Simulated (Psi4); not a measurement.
C₂H₂F₂ (charge +1): property calculation

- system: C₂H₂F₂, charge +1, multiplicity 2
- method: PBE/jun-cc-pVDZ, UKS (Psi4 1.11)

The geometry comes from this level: GFN2-xTB.

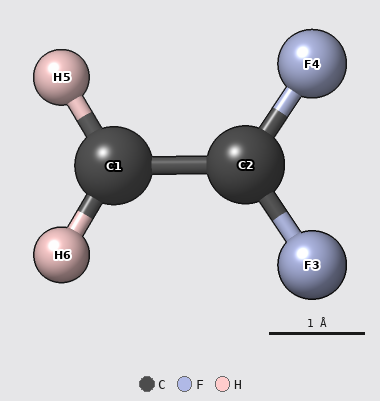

*The structure (ball-and-stick view, seen at a tilt; atoms are numbered from 1 in the order of the input).*

Bond lengths as drawn: C–C 1.39 Å, C–F 1.28 Å and C–H 1.09 Å.

The input (job.in):
```
memory 1.6 GB

molecule molecule1 {
  1 2
  C     -0.311240     0.627880    -0.251470
  C      0.269710    -0.543000     0.216990
  F     -0.401710    -1.524620     0.680470
  F      1.529160    -0.747770     0.228470
  H      0.308060     1.437100    -0.637380
  H     -1.393960     0.750410    -0.237080
  units angstrom
  symmetry c1
}

set {
  basis jun-cc-pVDZ
  reference uks
  puream true
  scf_type pk
  dft_radial_points 99
  dft_spherical_points 590
  maxiter 150
}

E, wfn = energy('pbe', return_wfn=True)
oeprop(wfn, 'DIPOLE', 'QUADRUPOLE', 'MULLIKEN_CHARGES', 'LOWDIN_CHARGES', title='PBE')
```

Hardware: 1 thread of AMD EPYC (Zen 3), 64 GiB of memory available, shared host.

Launched with:
```bash
psi4 -n 1 job.in job.out
```

The program's output:
```
Psi4 1.11 release

   => Loading Basis Set <=

    Name: JUN-CC-PVDZ
    Role: ORBITAL
    Keyword: BASIS

         ---------------------------------------------------------
                                   SCF
                              UKS Reference
                        1 Threads,   1525 MiB Core
         ---------------------------------------------------------

  ==> Geometry <==

    Molecular point group: c1
    Full point group: C1

    Geometry (in Angstrom), charge = 1, multiplicity = 2:

       Center              X                  Y                   Z               Mass
    ------------   -----------------  -----------------  -----------------  -----------------
         C           -0.620976472579     1.251955317206    -0.501004962317    12.000000000000
         C           -0.040026472579     0.081075317206    -0.032544962317    12.000000000000
         F           -0.711446472579    -0.900544682794     0.430935037683    18.998403162730
         F            1.219423527421    -0.123694682794    -0.021064962317    18.998403162730
         H           -0.001676472579     2.061175317206    -0.886914962317     1.007825032230
         H           -1.703696472579     1.374485317206    -0.486614962317     1.007825032230

  Running in c1 symmetry.

  Rotational constants: A =      0.37572  B =      0.34449  C =      0.17971 [cm^-1]
  Rotational constants: A =  11263.91804  B =  10327.45678  C =   5387.68978 [MHz]
  Nuclear repulsion =  118.497686943311933

  Charge       = 1
  Multiplicity = 2
  Electrons    = 31
  Nalpha       = 16
  Nbeta        = 15

  ==> Algorithm <==

  SCF Algorithm Type is PK.
  DIIS enabled.
  MOM disabled.
  Fractional occupation disabled.
  Guess Type is SAD.
  Energy threshold   = 1.00e-06
  Density threshold  = 1.00e-06
  Integral threshold = 1.00e-12

  ==> Primary Basis <==

  Basis Set: JUN-CC-PVDZ
    Blend: JUN-CC-PVDZ
    Number of shells: 38
    Number of basis functions: 82
    Number of Cartesian functions: 86
    Spherical Harmonics?: true
    Max angular momentum: 2

  ==> DFT Potential <==

   => LibXC <=

    Version 7.1.2

   => Composite Functional: PBE <=

    PBE GGA Exchange-Correlation Functional

    Deriv               =              1
    GGA                 =           TRUE
    Meta                =          FALSE

    Exchange Hybrid     =          FALSE
    MP2 Hybrid          =          FALSE

   => Exchange Functionals <=

    1.0000     XC_GGA_X_PBE

   => Correlation Functionals <=

    1.0000     XC_GGA_C_PBE

   => LibXC Density Thresholds  <==

    XC_GGA_C_PBE:  1.00E-12
    XC_GGA_X_PBE:  1.00E-15

   => Molecular Quadrature <=

    Radial Scheme          =       TREUTLER
    Pruning Scheme         =           NONE
    Nuclear Scheme         =       TREUTLER

    Blocking Scheme        =         OCTREE
    BS radius alpha        =              1
    Pruning alpha          =              1
    Radial Points          =             99
    Spherical Points       =            590
    Total Points           =         338715
    Total Blocks           =           2474
    Max Points             =            256
    Max Functions          =             82
    Weights Tolerance      =       1.00E-15

  ==> Integral Setup <==

  Using in-core PK algorithm.
   Calculation information:
      Number of atoms:                   6
      Number of AO shells:              38
      Number of primitives:            106
      Number of atomic orbitals:        86
      Number of basis functions:        82

      Integral cutoff                 1.00e-12
      Number of threads:                 1

  Performing in-core PK
  Using 11583812 doubles for integral storage.
  We computed 274289 shell quartets total.
  Whereas there are 274911 unique shell quartets.

  ==> DiskJK: Disk-Based J/K Matrices <==

    J tasked:                  Yes
    K tasked:                   No
    wK tasked:                  No
    Memory [MiB]:              426
    Schwarz Cutoff:          1E-12

  Cached 100.0% of DFT collocation blocks in 0.701 [GiB].

  Minimum eigenvalue in the overlap matrix is 4.5663913798E-04.
  Reciprocal condition number of the overlap matrix is 6.5069869934E-05.
    Using symmetric orthogonalization.

  ==> Pre-Iterations <==

  SCF Guess: Superposition of Atomic Densities via on-the-fly atomic UHF (no occupation information).

   -------------------------
    Irrep   Nso     Nmo
   -------------------------
     A         82      82
   -------------------------
    Total      82      82
   -------------------------

  ==> Iterations <==

                        Total Energy        Delta E     RMS |[F,P]|

   @UKS iter SAD:  -276.52625959620741   -2.76526e+02   0.00000e+00
   @UKS iter   1:  -276.31957357834881    2.06686e-01   5.75220e-03 ADIIS/DIIS
   @UKS iter   2:  -276.19583148460089    1.23742e-01   7.60858e-03 ADIIS/DIIS
   @UKS iter   3:  -276.43145232969567   -2.35621e-01   1.81456e-03 ADIIS/DIIS
   @UKS iter   4:  -276.43967492472859   -8.22260e-03   5.14220e-04 ADIIS/DIIS
   @UKS iter   5:  -276.43996967645506   -2.94752e-04   3.41805e-04 ADIIS/DIIS
   @UKS iter   6:  -276.44027809550869   -3.08419e-04   3.83718e-05 DIIS
   @UKS iter   7:  -276.44028381019911   -5.71469e-06   4.79278e-06 DIIS
   @UKS iter   8:  -276.44028390434795   -9.41488e-08   3.40040e-06 DIIS
   @UKS iter   9:  -276.44028392093566   -1.65877e-08   2.44026e-06 DIIS
   @UKS iter  10:  -276.44028393566833   -1.47327e-08   2.61203e-07 DIIS
  Energy and wave function converged.

  ==> Post-Iterations <==

   Electrons on quadrature grid:
      Nalpha   =   16.0000000175 ; deviation = 1.753e-08
      Nbeta    =   15.0000000136 ; deviation = 1.356e-08
      Ntotal   =   31.0000000311 ; deviation = 3.109e-08

   @Spin Contamination Metric:   1.824413984E-03
   @S^2 Expected:                7.500000000E-01
   @S^2 Observed:                7.518244140E-01
   @S   Expected:                5.000000000E-01
   @S   Observed:                5.000000000E-01

    Orbital Energies [Eh]
    ---------------------

    Alpha Occupied:

       1A    -24.634819     2A    -24.634715     3A    -10.407969
       4A    -10.256047     5A     -1.523135     6A     -1.457837
       7A     -1.032595     8A     -0.887399     9A     -0.833610
      10A     -0.787620    11A     -0.775070    12A     -0.693861
      13A     -0.689462    14A     -0.674719    15A     -0.650546
      16A     -0.557822

    Alpha Virtual:

      17A     -0.351368    18A     -0.217126    19A     -0.185281
      20A     -0.157125    21A     -0.131324    22A     -0.125850
      23A     -0.122543    24A     -0.086140    25A     -0.080994
      26A     -0.067963    27A     -0.045141    28A     -0.004575
      29A     -0.004252    30A      0.012981    31A      0.015871
      32A      0.053726    33A      0.064664    34A      0.081662
      35A      0.097142    36A      0.106527    37A      0.139969
      38A      0.166782    39A      0.278180    40A      0.287540
      41A      0.334336    42A      0.354096    43A      0.393661
      44A      0.422015    45A      0.465517    46A      0.566457
      47A      0.627534    48A      0.628080    49A      0.668094
      50A      0.769702    51A      0.804314    52A      1.032759
      53A      1.082575    54A      1.104093    55A      1.113879
      56A      1.145355    57A      1.149809    58A      1.207933
      59A      1.214486    60A      1.225141    61A      1.255959
      62A      1.365085    63A      1.398759    64A      1.433302
      65A      1.523462    66A      1.541783    67A      1.831577
      68A      1.891503    69A      2.122899    70A      2.149773
      71A      2.253711    72A      2.292092    73A      3.098953
      74A      3.112687    75A      3.119477    76A      3.151953
      77A      3.344392    78A      3.347681    79A      3.433438
      80A      3.737733    81A      3.844309    82A      3.887309

    Beta Occupied:

       1A    -24.632245     2A    -24.632141     3A    -10.404941
       4A    -10.245776     5A     -1.518293     6A     -1.453022
       7A     -1.007245     8A     -0.880140     9A     -0.830001
      10A     -0.771700    11A     -0.765356    12A     -0.683838
      13A     -0.682425    14A     -0.668570    15A     -0.646354

    Beta Virtual:

      16A     -0.500488    17A     -0.306747    18A     -0.208138
      19A     -0.180884    20A     -0.151611    21A     -0.129266
      22A     -0.114753    23A     -0.113232    24A     -0.081763
      25A     -0.068863    26A     -0.060493    27A     -0.043705
      28A     -0.001741    29A     -0.000713    30A      0.017846
      31A      0.018271    32A      0.065879    33A      0.067793
      34A      0.084766    35A      0.098440    36A      0.107818
      37A      0.142416    38A      0.167943    39A      0.287541
      40A      0.322363    41A      0.356937    42A      0.359083
      43A      0.402055    44A      0.433811    45A      0.471819
      46A      0.594713    47A      0.646085    48A      0.660030
      49A      0.671458    50A      0.788957    51A      0.816103
      52A      1.054438    53A      1.090720    54A      1.104767
      55A      1.118825    56A      1.151585    57A      1.153342
      58A      1.213617    59A      1.227608    60A      1.234383
      61A      1.266269    62A      1.367909    63A      1.413093
      64A      1.462611    65A      1.551062    66A      1.570369
      67A      1.834996    68A      1.895719    69A      2.127280
      70A      2.153214    71A      2.262948    72A      2.297214
      73A      3.106570    74A      3.120321    75A      3.127249
      76A      3.159384    77A      3.347718    78A      3.356298
      79A      3.442872    80A      3.741014    81A      3.847836
      82A      3.890584

    Final Occupation by Irrep:
              A
    DOCC [    15 ]
    SOCC [     1 ]
    NA   [    16 ]
    NB   [    15 ]

  @UKS Final Energy:  -276.44028393566833

   => Energetics <=

    Nuclear Repulsion Energy =            118.4976869433119333
    One-Electron Energy =                -606.8380847200245398
    Two-Electron Energy =                 243.7196791792535748
    DFT Exchange-Correlation Energy =     -31.8195653382092907
    Empirical Dispersion Energy =           0.0000000000000000
    VV10 Nonlocal Energy =                  0.0000000000000000
    Total Energy =                       -276.4402839356683330

  UHF NO Occupations:
  HONO-2 :   14  A 1.9998643
  HONO-1 :   15  A 1.9993650
  HONO-0 :   16  A 1.0000000
  LUNO+0 :   17  A 0.0006350
  LUNO+1 :   18  A 0.0001357
  LUNO+2 :   19  A 0.0000664
  LUNO+3 :   20  A 0.0000422

Computation Completed

Properties will be evaluated at   0.000000,   0.000000,   0.000000 [a0]

Properties computed using the SCF density matrix

 Multipole Moments:

 ------------------------------------------------------------------------------------
     Multipole            Electronic (a.u.)      Nuclear  (a.u.)        Total (a.u.)
 ------------------------------------------------------------------------------------

 L = 1.  Multiply by 2.5417464519 to convert [e a0] to [Debye]
 Dipole X            :          1.4073609           -2.0779374           -0.6705765
 Dipole Y            :         -2.8340840            4.1870476            1.3529636
 Dipole Z            :          1.1330935           -1.6742951           -0.5412016
 Magnitude           :                                                    1.6040830

 ------------------------------------------------------------------------------------

	total time  =         19 seconds =       0.32 minutes

Properties will be evaluated at   0.000000,   0.000000,   0.000000 [a0]

Properties computed using the PBE density matrix

 Multipole Moments:

 ------------------------------------------------------------------------------------
     Multipole            Electronic (a.u.)      Nuclear  (a.u.)        Total (a.u.)
 ------------------------------------------------------------------------------------

 L = 1.  Multiply by 2.5417464519 to convert [e a0] to [Debye]
 Dipole X            :          1.4073609           -2.0779374           -0.6705765
 Dipole Y            :         -2.8340840            4.1870476            1.3529636
 Dipole Z            :          1.1330935           -1.6742951           -0.5412016
 Magnitude           :                                                    1.6040830

 L = 2.  Multiply by 1.3450342976 to convert [e a0^2] to [Debye ang]
 Quadrupole XX       :        -94.6467305           82.7209180          -11.9258125
 Quadrupole XY       :          7.6025422           -9.3581998           -1.7556575
 Quadrupole XZ       :          1.6396869           -1.0193537            0.6203332
 Quadrupole YY       :        -91.7054178           82.1986825           -9.5067354
 Quadrupole YZ       :         32.9227131          -34.8015072           -1.8787941
 Quadrupole ZZ       :        -28.3910115           15.0382604          -13.3527511
 Traceless XX        :        -23.0656772           22.7349644           -0.3307128
 Traceless YY        :        -20.1243645           22.2127288            2.0883643
 Traceless ZZ        :         43.1900418          -44.9476932           -1.7576514

 ------------------------------------------------------------------------------------
  Mulliken Charges: (a.u.)
   Center  Symbol    Alpha    Beta     Spin     Total
       1     C     3.31543  2.62592  0.68951  0.05865
       2     C     2.95493  2.73221  0.22272  0.31286
       3     F     4.48532  4.41245  0.07287  0.10222
       4     F     4.48510  4.41226  0.07284  0.10263
       5     H     0.37959  0.40856 -0.02897  0.21185
       6     H     0.37962  0.40859 -0.02897  0.21179

   Total alpha = 16.00000, Total beta = 15.00000, Total charge =  1.00000

  Lowdin Charges: (a.u.)
   Center  Symbol    Alpha    Beta     Spin     Total
       1     C     3.18709  2.57028  0.61682  0.24263
       2     C     3.06773  2.84794  0.21978  0.08433
       3     F     4.44781  4.36499  0.08282  0.18720
       4     F     4.44758  4.36477  0.08280  0.18765
       5     H     0.42491  0.42602 -0.00111  0.14906
       6     H     0.42488  0.42599 -0.00111  0.14912

  Total alpha = 16.00000, Total beta = 15.00000, Total charge =  1.00000

    Psi4 run time: 0:00:20.38
```

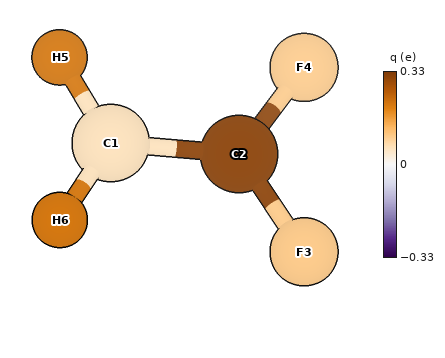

*Mulliken charges, as the colour of each atom (ball-and-stick view, seen at a tilt; atoms are numbered from 1 in the order of the input).*

By element: C +0.06 to +0.31, F +0.10 and H +0.21 e.

Key numbers:

```json
{"quantity": "outcome", "value": "converged"}
{"quantity": "total energy", "value": "−276.440284 hartree"}
{"quantity": "basis functions", "value": "82"}
{"quantity": "⟨S²⟩", "value": "0.752"}
{"quantity": "wall time", "value": "22 s"}
{"quantity": "peak memory", "value": "1 GiB"}
```
